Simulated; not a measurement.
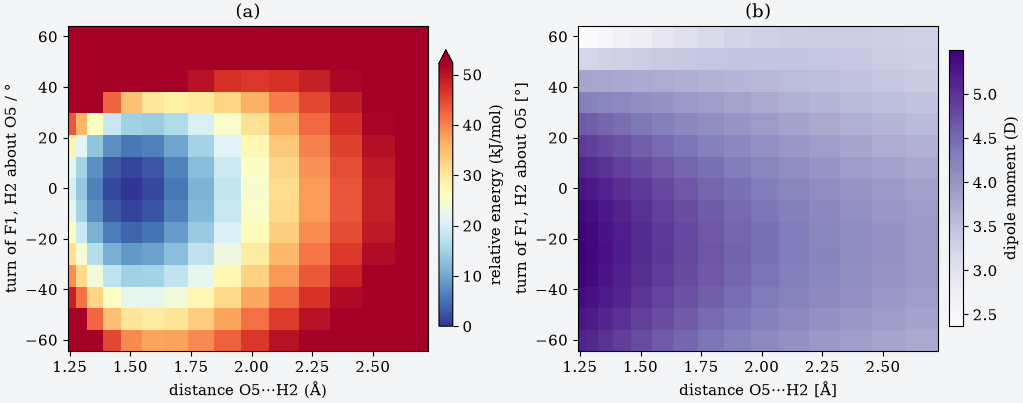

The pair FH···C₂H₆O. The turn is about an axis along (0.97, 0.22, 0.13) in the frame of the relaxed pair, normal to the line between the partners. The first coordinate is: distance O5···H2; the second: turn of F1, H2 about O5. The grid has 15 × 15 points. Points are written as (first, second). Energies are in kJ/mol, from the lowest grid point. Level of theory: RKS SPW92 (LDA)/def2-SVPD.

Panel (a) is the energy; panel (b) is the computed dipole moment, in D.

Drawn: one coloured cell a grid point, one colour for all values above the top of the scale.

> How does the dipole moment vary over the map, and what is it at the lowest grid point?

Leaving out the highest fifth of the energies, it runs from 3.35 D at (2.521 Å, 51.4°) to 5.50 D at (1.259 Å, −25.7°). At the lowest grid point, (1.502 Å, 0.0°), it is 4.91 D.

A run of the calculation behind this (11 atoms in its input) took 9.1 min of wall time on one thread of AMD EPYC 7R43 (Zen 3). The host was shared, so the time is rough. The program was a development build.
